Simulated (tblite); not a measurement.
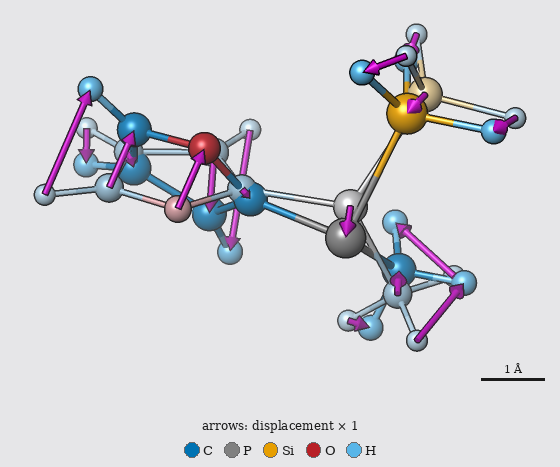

A relaxation of C5H9OPSi. The starting structure is drawn faded, the final one solid; purple arrows show the displacements, at their true length. The two geometries are superimposed by the best rigid fit.

Style: ball-and-stick. Shown at a tilt.

Level of theory: GFN2-xTB geometry optimisation, gas phase (tblite 0.8.0). 

What did the optimiser do to the structure, and how much energy did it gain?

The largest move after the best rigid fit is that of an H atom, 1.98 Å. Largest moves by element: H 1.98 Å, O 1.06 Å, C 1.01 Å, Si 0.61 Å, P 0.57 Å. Some distances before and after: P–Si 2.163 → 2.248 Å, C–C 1.373 → 1.415 Å, C–C 1.398 → 1.359 Å, C–O 1.308 → 1.345 Å. Bond angles that change, for instance: Si–P–C 114.8° → 97.3°, C–P–Si 116.4° → 100.1°, C–P–C 112.8° → 98.5°. After 201 geometry steps the energy has fallen by 1.121 eV. The run took 1.3 s on 1 thread of Arm Neoverse V2 (shared host).
